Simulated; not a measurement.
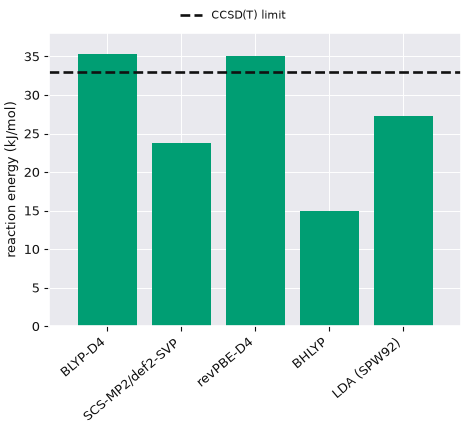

Electronic reaction energy of Si₃NH₈Cl ([SiH3]N[SiH2][SiH2]Cl) + H₂ ([H][H]) → Si₂H₅Cl ([SiH3][SiH2]Cl) + SiNH₅ (N[SiH3]) (SMILES in brackets) at several levels (functionals in def2-TZVPP unless a basis is named), isolated molecules at PBE0-D4 triple-zeta geometries, minima by their frequencies, no zero-point or thermal terms. The line is frozen-core CCSD(T) at the basis limit (MP2 extrapolated from triple and quadruple zeta, plus CCSD(T) less MP2 in a smaller set). No dispersion term is added to BHLYP. The distance of SCS-MP2/def2-SVP to the limit includes basis error.

Q: Which level comes closest to the line (CCSD(T) limit), and which misses most?

A: Closest revPBE-D4 (35.1 kJ/mol), against 32.9 kJ/mol; farthest BHLYP (15.0 kJ/mol).

Q: What range do the values span, the line included?

A: From 15.0 kJ/mol (BHLYP) to 35.3 kJ/mol (BLYP-D4).

Known limits of this run: one conformer of each flexible molecule.
